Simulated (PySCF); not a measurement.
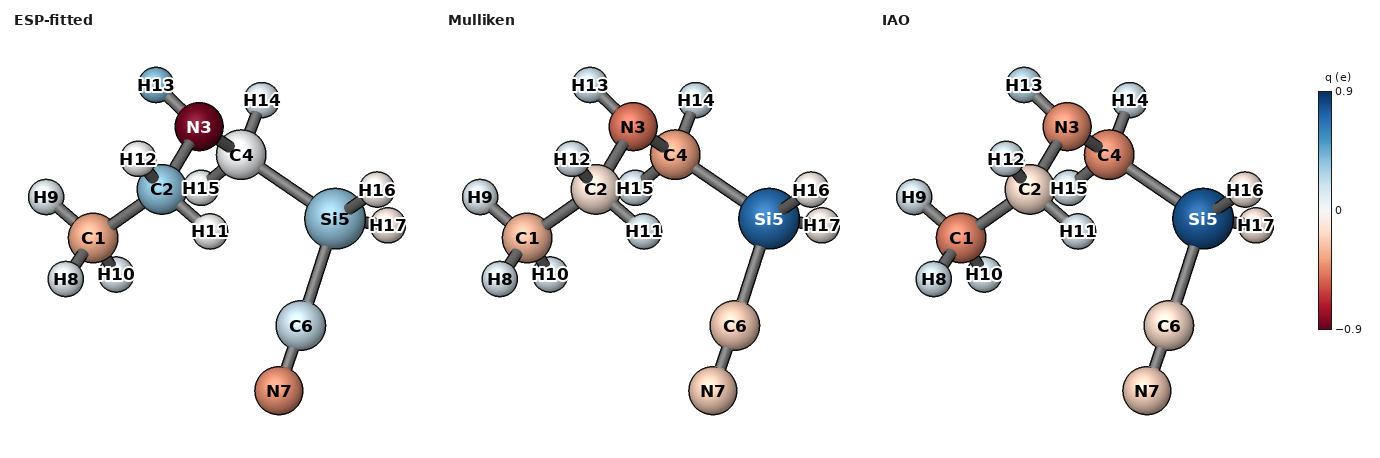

Atomic charges of one calculation by 3 schemes, on one colour scale. The geometry was computed by an optimisation with GFN2-xTB. No frequency run is at hand to confirm it as a minimum. Method: PBE0/pcSseg-1 (PySCF 2.14.0).

On which atom do the schemes disagree most?

On C2 (from −0.14 to 0.37 e).

List the charges (e), one line for each set of equivalent atoms.

```tsv
atom	ESP-fitted	Mulliken	IAO
C1	−0.33	−0.29	−0.44
C2	0.37	−0.12	−0.14
N3	−0.86	−0.48	−0.41
C4	0.02	−0.35	−0.42
Si5	0.35	0.70	0.75
C6	0.20	−0.21	−0.16
N7	−0.40	−0.21	−0.20
H8	0.07	0.12	0.15
H9	0.07	0.10	0.13
H10	0.11	0.12	0.14
H11	−0.01	0.14	0.13
H12	0.00	0.12	0.14
H13	0.39	0.17	0.24
H14	0.10	0.15	0.16
H15	0.02	0.14	0.12
H16	−0.03	−0.03	−0.09
H17	−0.08	−0.06	−0.10
```

The geometry is semi-empirical. Around Si such bond lengths and angles can be off by a tenth of an ångström or more and by several degrees, and values that hang on the shape move with them.

Run time: the PBE0/pcSseg-1 NMR shielding run behind this (17 atoms in its input) took 55 s of wall time on one thread of Arm Neoverse N1, with a peak memory of 0.8 GiB. The host was shared, so the time is rough.
